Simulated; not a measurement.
# Simulated STM of W(211), part 2 of 3

Wanted: filled- and empty-state images of W(211).

Plane-wave DFT, PBE, built-in PAW (the session's first sound run).

So far, work function, upper face (eV): step 2 (relaxing the slab) 4.31.

## Step 3: Band densities for the images

This step: plane-wave DFT, PBE, built-in PAW; Tersoff-Hamann images.

In the Tersoff-Hamann model the current follows the density of the states between the Fermi level and the bias, at the tip's place. That density is a faint tail, so the mesh is dense, empty bands are added and converged tightly, and narrow windows give the spectrum.

Contents of input.yaml:

```yaml
crystal:
  lattice:
    - [2.73664028, 0.0, 0.0]
    - [0.0, 4.46891486, 0.0]
    - [0.0, 0.0, 24.7403875872]
  atoms:
    - { symbol: W, position: [0.0, 0.5, 0.3435677784] }
    - { symbol: W, position: [0.33333333, 0.0, 0.3957118523] }
    - { symbol: W, position: [0.6902747705, 0.5, 0.4451360357] }
    - { symbol: W, position: [0.0116109426, 0.0, 0.499952934] }
    - { symbol: W, position: [0.3413115536, 0.5, 0.5527174047] }
    - { symbol: W, position: [0.6835272342, 0.0, 0.6062821182] }
    - { symbol: W, position: [0.0501820085, 0.5, 0.6511320154] }
kpoints:
  mp_grid: { grid: [22, 14, 1] }
hamiltonian:
  xc: pbe
scf:
  occupations: { method: fermi_dirac, width: 0.05 }
  convergence: { dr2_threshold: 1.0e-09 }
  n_extra_bands: 17
efield:
  axis: 3
  dipole_correction: true
  ramp_position: 0.97
  ramp_width: 0.06
output:
  band_densities:
    - { e_range: [-0.05, 0] }
    - { e_range: [-0.4, 0] }
    - { e_range: [-1.2, 0] }
    - { e_range: [0, 0.05] }
    - { e_range: [0, 0.4] }
    - { e_range: [0, 1.2] }
    - { e_range: [-2.0, -1.8] }
    - { e_range: [-1.8, -1.6] }
    - { e_range: [-1.6, -1.4] }
    - { e_range: [-1.4, -1.2] }
    - { e_range: [-1.2, -1.0] }
    - { e_range: [-1.0, -0.8] }
    - { e_range: [-0.8, -0.6] }
    - { e_range: [-0.6, -0.4] }
    - { e_range: [-0.4, -0.2] }
    - { e_range: [-0.2, 0.0] }
    - { e_range: [0.0, 0.2] }
    - { e_range: [0.2, 0.4] }
    - { e_range: [0.4, 0.6] }
    - { e_range: [0.6, 0.8] }
    - { e_range: [0.8, 1.0] }
    - { e_range: [1.0, 1.2] }
    - { e_range: [1.2, 1.4] }
    - { e_range: [1.4, 1.6] }
    - { e_range: [1.6, 1.8] }
    - { e_range: [1.8, 2.0] }
  band_residual_tolerance: 0.0001
  dos: { projected: true, e_range: [-5, 4] }
  write_potential: true
  write_density: true
  volumetric_format: npy
```

Command:

```sh
$ dft run input.yaml --threads 2 --pin off --max-ram 3072MiB --backend cpu --events-out ev --progress --plain --runs-dir out
```

Numbers of over 12 decimals in the logs are rounded to 6 here.

Output:

```text
[...]
Crystal: 7 atoms, lattice volume = 302.570 Å³
Basis set: ecut = 420 eV, 5949 PW (Γ)
Bands: 66, of which v1, the nominal top of the filled ones, is band 49 counted from 1 (48 counted from 0)
Symmetry: 2 space group operations
[...]
k-points: 96 of 308 (time reversal used)
[...]
SCF iter   1: F=—  HF=-72688.359111 eV  |F-HF|=—  |Δ(HF+E_count)|=         —  Δρ=6.95e-3  dr2=1.51e0  ethr=1.77e-3  p=-0.002 e·Å  D=-9.58e-4 V/Å  ΔV_dip=0.02 eV  dr2_dipole=2.50e-2  V_vac-E_F(+/−)=4.42/4.40 eV  ⟨swp⟩=8.2  Hψ=29078  notcnv=0  defer=179
[...]
SCF iter  11: F=-72688.304518 eV  HF=-72688.304518 eV  |F-HF|=2.91e-10  |Δ(HF+E_count)|=  3.20e-10  Δρ=1.78e-7  dr2=4.47e-10  ethr=1.02e-12  p=-0.003 e·Å  D=-1.78e-3 V/Å  ΔV_dip=0.04 eV  dr2_dipole=3.77e-11  V_vac-E_F(+/−)=4.29/4.24 eV  ⟨swp⟩=17.9  Hψ=24295  notcnv=0
SCF 1 converged in 11 iterations: F = -72688.304518 eV  dr2 = 4.47e-10
[...]
WARN: The output density's exchange-correlation potential varies sharply where the density is thin. Do not read a vacuum level from v_tot or v_xc, or from such a field of the output density. On a cell that repeats whose density bears no net charge and no dipole along the vacuum's axis use v_es (v_loc + v_h of the components); under efield.dipole_correction with no amplitude use v_es + v_field, which holds any externa [...]
SCF converged after 11 iterations
Free energy (F): -72688.304518 eV
[...]
Internal energy: -72688.261256 eV  (E = F + TS)
E sigma→0 (E₀):  -72688.282887 eV
Entropy (-TS):   -0.043262 eV (-6.180 meV/atom)
Fermi energy:    5.660716 eV
Dipole field:    D = -0.001782 V/Å  (p = -0.002980 e·Å, saw-weighted, corrected)
Work function:   Φ+ = 4.2877 eV   Φ− = 4.2436 eV
[...]
--- Band table (eV; the first three rows and the last of 96) ---
  k-point 0: bands = [... 45 lower, 4.3145, 4.5289, 4.7191, 4.9125, 5.2364, 5.9737, 6.7979, 6.9451, ... 13 higher]
  k-point 1: bands = [... 45 lower, 4.2784, 4.5593, 4.6680, 5.0005, 5.2963, 6.0077, 6.7898, 6.9302, ... 13 higher]
  k-point 2: bands = [... 45 lower, 4.2794, 4.4349, 4.8238, 5.1956, 5.4507, 6.1114, 6.6801, 6.9132, ... 13 higher]
  k-point 95: bands = [... 45 lower, 4.4377, 5.0303, 5.9510, 6.0771, 6.2409, 6.2523, 7.0981, 7.1306, ... 13 higher]
--- Band densities, each state counted as filled ---
  window                                       electrons  max residual (eV)  cut levels
  e_range: [-0.05, 0]                           0.220779             5.6e-6           0
  e_range: [-0.4, 0]                            1.714286             5.6e-6           0
  e_range: [-1.2, 0]                            5.902597             5.6e-6           0
  e_range: [0, 0.05]                            0.279221             6.8e-6           0
  e_range: [0, 0.4]                             2.610390             3.0e-5           0
  e_range: [0, 1.2]                             7.707792             3.9e-5           0
  e_range: [-2, -1.8]                           1.746753             3.6e-6           0
  e_range: [-1.8, -1.6]                         1.954545             3.7e-6           0
  e_range: [-1.6, -1.4]                         1.597403             3.7e-6           0
  e_range: [-1.4, -1.2]                         1.649351             3.5e-6           0
  e_range: [-1.2, -1]                           1.350649             3.6e-6           0
  e_range: [-1, -0.8]                           0.967532             3.7e-6           0
  e_range: [-0.8, -0.6]                         0.954545             3.7e-6           0
  e_range: [-0.6, -0.4]                         0.915584             3.7e-6           0
  e_range: [-0.4, -0.2]                         0.844156             3.8e-6           0
  e_range: [-0.2, 0]                            0.870130             5.6e-6           0
  e_range: [0, 0.2]                             1.311688             2.4e-5           0
  e_range: [0.2, 0.4]                           1.298701             3.0e-5           0
  e_range: [0.4, 0.6]                           1.194805             3.9e-5           0
  e_range: [0.6, 0.8]                           1.188312             3.5e-5           0
  e_range: [0.8, 1]                             1.058442             3.5e-5           0
  e_range: [1, 1.2]                             1.655844             3.5e-5           0
  e_range: [1.2, 1.4]                           1.668831             3.9e-5           0
  e_range: [1.4, 1.6]                           1.824675             3.5e-5           0
  e_range: [1.6, 1.8]                           1.863636             3.4e-5           0
  e_range: [1.8, 2]                             2.175325             3.5e-5           0
```

Elapsed: 4.4 min, on 2 threads of Arm Neoverse N1, shared host; peak memory 2 GiB.

This step gave:

```yaml
energy_at_zero_smearing: -72688.2829 eV
work_function_upper_face: 4.288 eV
work_function_lower_face: 4.244 eV
dipole_along_the_normal: -0.002980 e·Å
decay_constant_at_minus_0p05_v: 1.101 Å⁻¹
decay_constant_at_minus_0p4_v: 1.110 Å⁻¹
decay_constant_at_minus_1p2_v: 1.140 Å⁻¹
decay_constant_at_plus_0p05_v: 1.220 Å⁻¹
decay_constant_at_plus_0p4_v: 1.054 Å⁻¹
decay_constant_at_plus_1p2_v: 1.037 Å⁻¹
step_between_the_vacuum_levels: 0.04409 eV
```

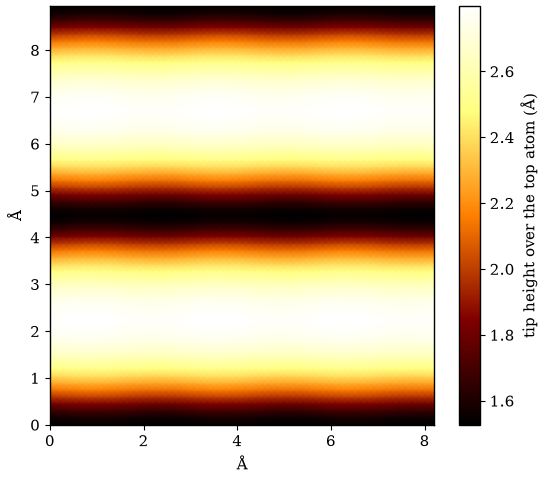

Tip height over the top atom over a1 and a2. Constant current at the density 1.545e-04 e/Å^3, sample bias -0.05 V. The cell is repeated, with its origin at the lower left corner.

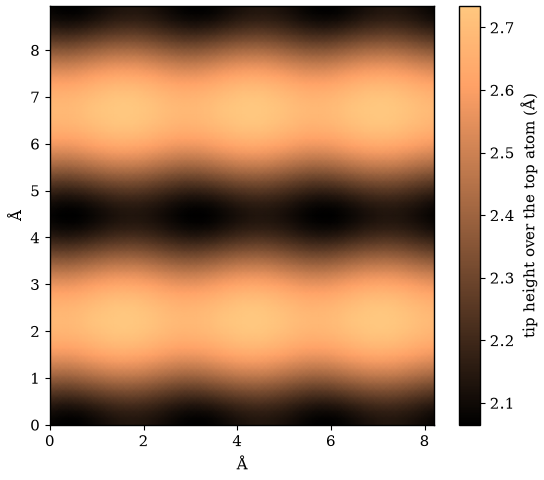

Tip height over the top atom over a1 and a2. Constant current at the density 9.017e-04 e/Å^3, sample bias -0.4 V. The cell is repeated, with its origin at the lower left corner.

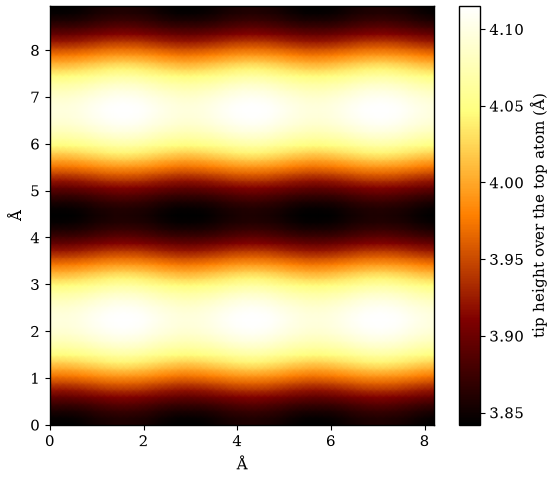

Tip height over the top atom over a1 and a2. Constant current at the density 3.511e-05 e/Å^3, sample bias -0.4 V. The cell is repeated, with its origin at the lower left corner.

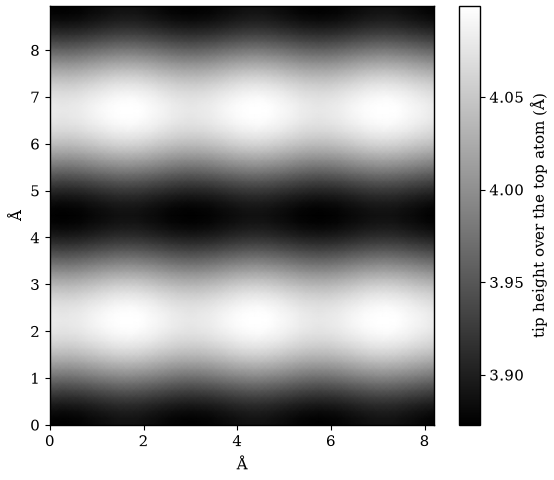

Tip height over the top atom over a1 and a2. Constant current at the density 7.560e-05 e/Å^3, sample bias -1.2 V. The cell is repeated, with its origin at the lower left corner.

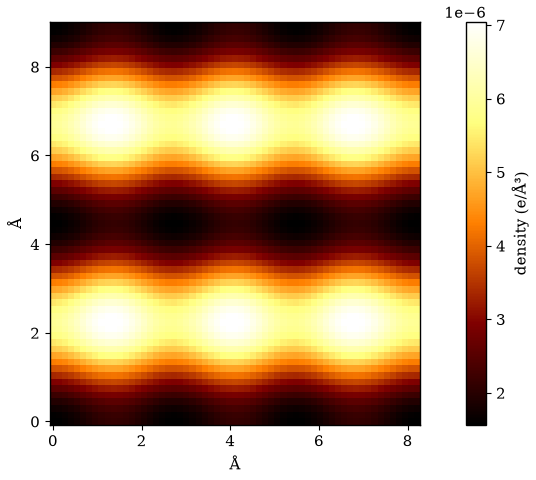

Density over a1 and a2. Constant height 4 Å over the top atom, sample bias +0.05 V. The cell is repeated, with its origin at the lower left corner.

Local density of states 4 A over the top atom against energy, zero at the Fermi level; values in e/(Å³ eV):

```
energy (eV)  mean over the cell  over W (atom 7)
      -1.90              1.0e-5           1.2e-5
      -1.70              1.4e-5           1.6e-5
      -1.50              1.7e-5           2.2e-5
      -1.30              2.0e-5           2.8e-5
      -1.10              2.9e-5           3.8e-5
      -0.90              3.1e-5           3.4e-5
      -0.70              6.2e-5           6.9e-5
      -0.50              8.2e-5           9.8e-5
      -0.30              1.0e-4           1.2e-4
      -0.10              7.3e-5           9.8e-5
      -0.03              1.3e-4           1.9e-4
       0.03              8.2e-5           1.2e-4
       0.10              1.3e-4           1.9e-4
       0.30              2.0e-4           2.7e-4
       0.50              1.4e-4           2.1e-4
       0.70              1.5e-4           2.4e-4
       0.90              1.3e-4           1.9e-4
       1.10              1.5e-4           2.2e-4
       1.30              2.3e-4           3.4e-4
       1.50              4.3e-4           6.0e-4
       1.70              3.1e-4           4.4e-4
       1.90              3.0e-4           4.1e-4
```

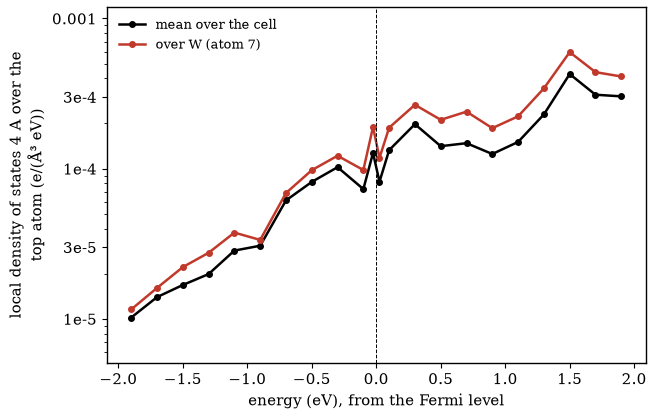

Local density of states 4 A over the top atom, plotted against energy.

States from 0 to 1.2 eV. Planar mean of the window's density against height over the top atom:

| height over the top atom (Å) | planar mean of the window's density (e/Å³) |
| --- | --- |
| 1.50 | 0.0230 |
| 1.75 | 0.0152 |
| 2.00 | 0.00972 |
| 2.25 | 0.00606 |
| 2.50 | 0.00373 |
| 2.75 | 0.00228 |
| 3.00 | 0.00138 |
| 3.25 | 8.4e-4 |
| 3.50 | 5.0e-4 |
| 3.75 | 3.0e-4 |
| 4.00 | 1.8e-4 |
| 4.25 | 1.1e-4 |
| 4.50 | 6.3e-5 |
| 4.75 | 3.7e-5 |
| 5.00 | 2.2e-5 |
| 5.25 | 1.3e-5 |
| 5.50 | 7.5e-6 |
| 5.75 | 4.4e-6 |
| 6.00 | 2.6e-6 |
| 6.25 | 1.5e-6 |
| 6.50 | 8.9e-7 |
| 6.75 | 5.3e-7 |
| 7.00 | 3.1e-7 |

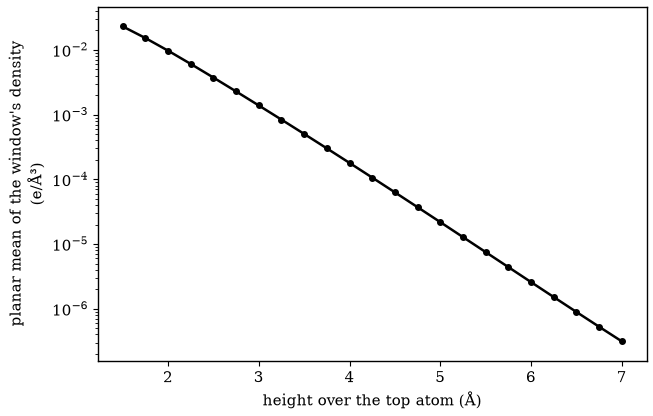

Planar mean of the window's density, plotted against height over the top atom.

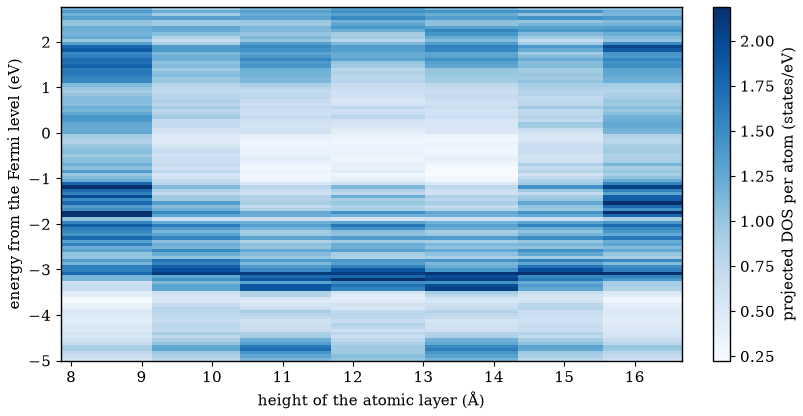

Projected DOS per atom over height of the atomic layer and energy from the Fermi level. Layers: W W W W W W W from below.

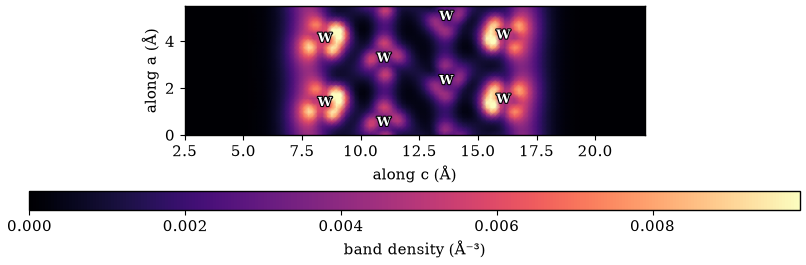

Band density in the ca plane at fractional y = 0.500, with atoms of W within 0.2 Å of it. The map starts off the cell's origin, so that atoms lie inside it. The far vacuum is left out of the map.

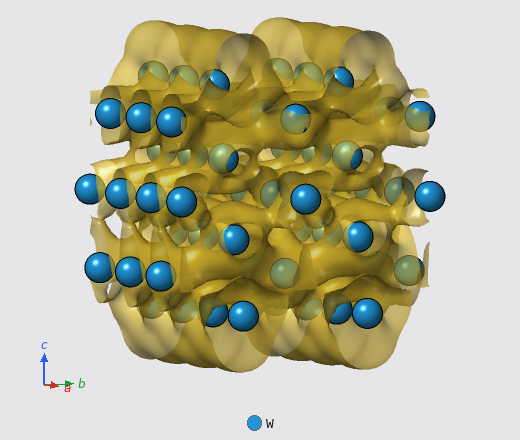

Surface of band density = 0.0012 Å⁻³, which holds about 70 % of the integral of its size. 3×2×1 cells are drawn.

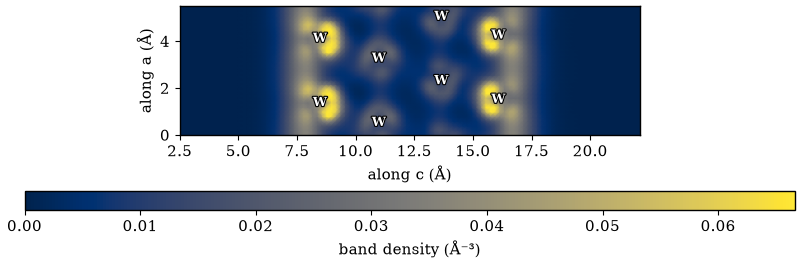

Band density in the ca plane at fractional y = 0.500, with atoms of W within 0.2 Å of it. The map starts off the cell's origin, so that atoms lie inside it. The far vacuum is left out of the map.

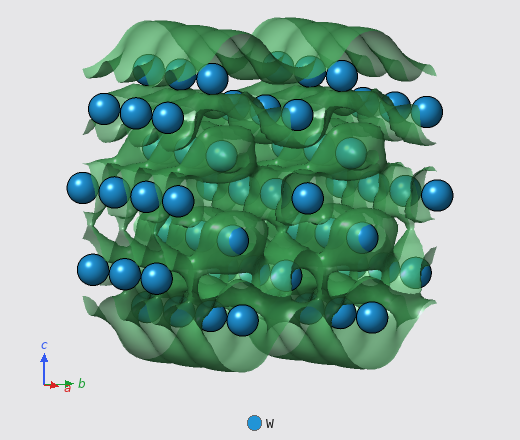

Surface of band density = 0.01 Å⁻³, which holds about 70 % of the integral of its size. 3×2×1 cells are drawn.

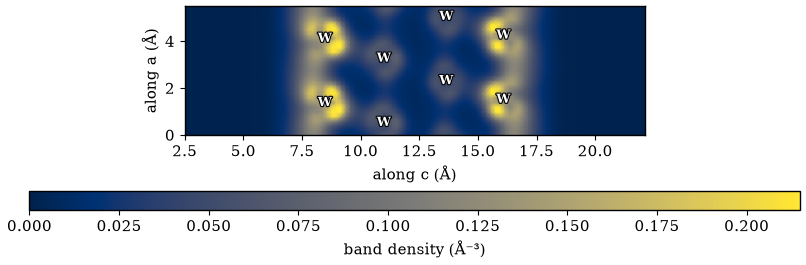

Band density in the ca plane at fractional y = 0.500, with atoms of W within 0.2 Å of it. The map starts off the cell's origin, so that atoms lie inside it. The far vacuum is left out of the map.

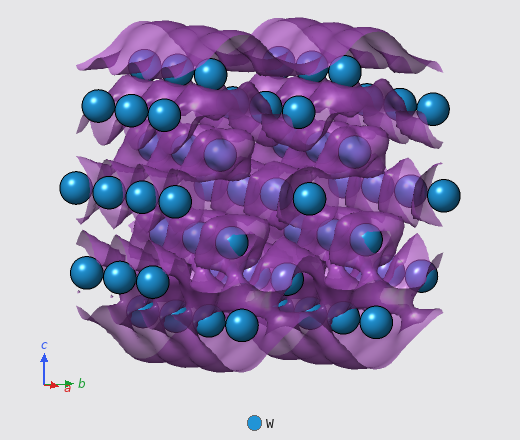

Surface of band density = 0.037 Å⁻³, which holds about 70 % of the integral of its size. 3×2×1 cells are drawn.

By hand: a state at energy E under a flat barrier decays with κ = 0.512 √(barrier in eV) Å⁻¹. For the window at +0.05 V the mean barrier is 4.29 − (+0.03) = 4.26 eV, so κ = 1.06 Å⁻¹ for states at the zone centre; the fit gives 1.22 Å⁻¹. It is larger, as for states with momentum along the surface, which decay faster.

Over the biases and setpoints the corrugation runs from 0.23 to 1.3 Å.

## Step 4: The same run with other settings

A run with a changed input: it repeats the earlier run that gave the images with kpoints.mp_grid.grid from [22, 14, 1] to [6, 4, 1]; its output block differs too.

input.yaml, the sections that differ from step 3:

```yaml
kpoints:
  mp_grid: { grid: [6, 4, 1] }
output:
  band_densities: [{ e_range: [-0.4, 0] }, { e_range: [0, 0.4] }]
  write_potential: true
  write_density: true
  volumetric_format: npy
# crystal, hamiltonian, scf, efield: as in step 3
```

Output:

```text
[...]
Crystal: 7 atoms, lattice volume = 302.570 Å³
Basis set: ecut = 420 eV, 5949 PW (Γ)
Bands: 66, of which v1, the nominal top of the filled ones, is band 49 counted from 1 (48 counted from 0)
Symmetry: 2 space group operations
[...]
k-points: 12 of 24 (time reversal used)
[...]
SCF iter   1: F=—  HF=-72688.344631 eV  |F-HF|=—  |Δ(HF+E_count)|=         —  Δρ=6.57e-3  dr2=1.29e0  ethr=1.77e-3  p=-0.002 e·Å  D=-9.58e-4 V/Å  ΔV_dip=0.02 eV  dr2_dipole=6.00e-2  V_vac-E_F(+/−)=4.46/4.44 eV  ⟨swp⟩=8.2  Hψ=3652  notcnv=0  defer=23
[...]
SCF iter  11: F=-72688.299627 eV  HF=-72688.299627 eV  |F-HF|=2.91e-11  |Δ(HF+E_count)|=  6.84e-10  Δρ=1.47e-7  dr2=2.11e-10  ethr=1.02e-12  p=-0.003 e·Å  D=-2.01e-3 V/Å  ΔV_dip=0.05 eV  dr2_dipole=1.02e-11  V_vac-E_F(+/−)=4.34/4.29 eV  ⟨swp⟩=2.8  Hψ=1357  notcnv=0
SCF 1 converged in 11 iterations: F = -72688.299627 eV  dr2 = 2.11e-10
[...]
SCF converged after 11 iterations
Free energy (F): -72688.299627 eV
[...]
Internal energy: -72688.253701 eV  (E = F + TS)
E sigma→0 (E₀):  -72688.276664 eV
Entropy (-TS):   -0.045926 eV (-6.561 meV/atom)
Fermi energy:    5.615132 eV
Dipole field:    D = -0.002010 V/Å  (p = -0.003360 e·Å, saw-weighted, corrected)
Work function:   Φ+ = 4.3418 eV   Φ− = 4.2920 eV
[...]
--- Band table (eV; the first three rows and the last of 12) ---
  k-point 0: bands = [... 45 lower, 4.3236, 4.5112, 4.7121, 4.9007, 5.2360, 5.9758, 6.7958, 6.9353, ... 13 higher]
  k-point 1: bands = [... 45 lower, 4.3691, 4.3853, 5.2331, 5.4738, 5.7854, 6.3814, 6.4662, 6.7705, ... 13 higher]
  k-point 2: bands = [... 45 lower, 4.2973, 4.5717, 4.8820, 5.6563, 6.5765, 7.0879, 7.1069, 7.2008, ... 13 higher]
  k-point 11: bands = [... 45 lower, 4.4234, 5.0179, 5.9501, 6.0671, 6.2275, 6.2336, 7.0994, 7.1205, ... 13 higher]
--- Band densities, each state counted as filled ---
  window                                       electrons  max residual (eV)  cut levels
  e_range: [-0.4, 0]                            2.083333             3.5e-6           0
  e_range: [0, 0.4]                             2.500000             8.6e-5           0
```

Run time: 26 s. Hardware: 2 threads; peak memory 0.69 GiB.

```
                                      quantity   this run  earlier run  difference
                work function, upper face (eV)      4.342        4.288       0.054
                work function, lower face (eV)      4.292        4.244       0.048
                 dipole along the normal (e·Å)  -0.003360    -0.002980     -3.8e-4
                decay constant at -0.4 V (Å⁻¹)      1.124        1.110       0.014
corrugation at -0.4 V, setpoint from 2.5 Å (Å)     0.8847       0.6714        0.21
                decay constant at +0.4 V (Å⁻¹)      1.056        1.054      0.0025
```

What moves beyond 0.01 in its unit (for the dipole 0.5 % and 5e-5 e·Å, for corrugations under 0.1 Å a tenth of their size): corrugation at -0.4 V, setpoint from 2.5 Å (+0.213 Å), dipole along the normal (-0.00038 e·Å), work function, upper face (+0.0541 eV), work function, lower face (+0.0484 eV) and decay constant at -0.4 V (+0.0145 Å⁻¹).

The change shows in the results, which are not taken further.

(Part 2 of 3 ends here.)

[Logs are printed without paths, hosts, clocks, repeated set-up lines and the standing remarks that a program may print on its own settings, such as how far it seeks lower states.]

[Hosts, paths, dates, database ids (printed as entryN), source tags and the programs' standing remarks are cut or masked in the printed files.]
